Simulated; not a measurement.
# Ta/ScN/Ta, plane by plane

A film of ScN between Ta on both sides, with empty space beyond the electrodes. The atoms were relaxed with PBE.

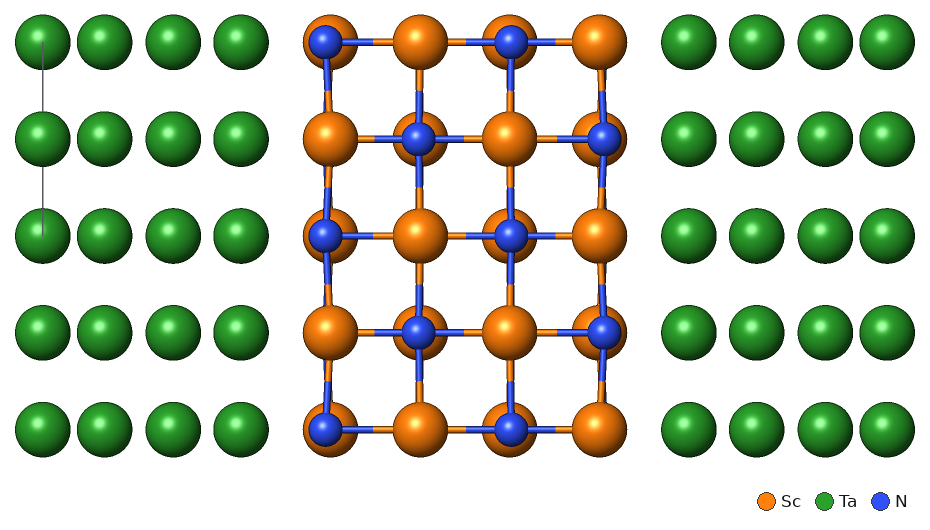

ScN has the rock-salt structure here. Left to right the picture shows four planes of Ta, four planes that hold Sc and N, and four planes of Ta. From its first to its last plane the ScN film measures 6.62 Å. On both sides the electrode's nearest plane stands 2.10 Å away. To share one net in the plane, the materials are stretched (+) or compressed (−) along the interface: ScN by +3.6 %.

| plane | atoms | distance to the next (Å) |
| --- | --- | --- |
| 1 | 2 Ta | 1.49 |
| 2 | 2 Ta | 1.66 |
| 3 | 2 Ta | 1.64 |
| 4 | 2 Ta | 2.10 |
| 5 | 2 N and 2 Sc | 2.21 |
| 6 | 2 N and 2 Sc | 2.20 |
| 7 | 2 N and 2 Sc | 2.21 |
| 8 | 2 N and 2 Sc | 2.10 |
| 9 | 2 Ta | 1.64 |
| 10 | 2 Ta | 1.66 |
| 11 | 2 Ta | 1.49 |
| 12 | 2 Ta |  |

Measured cost: 5.3 s on 1 × NVIDIA GB200 with 8 threads of Arm Neoverse V2, shared host (relaxation of atoms, PBE, ScTa2N, 32 atoms, k-mesh 6×6×1, cutoff 420 eV).
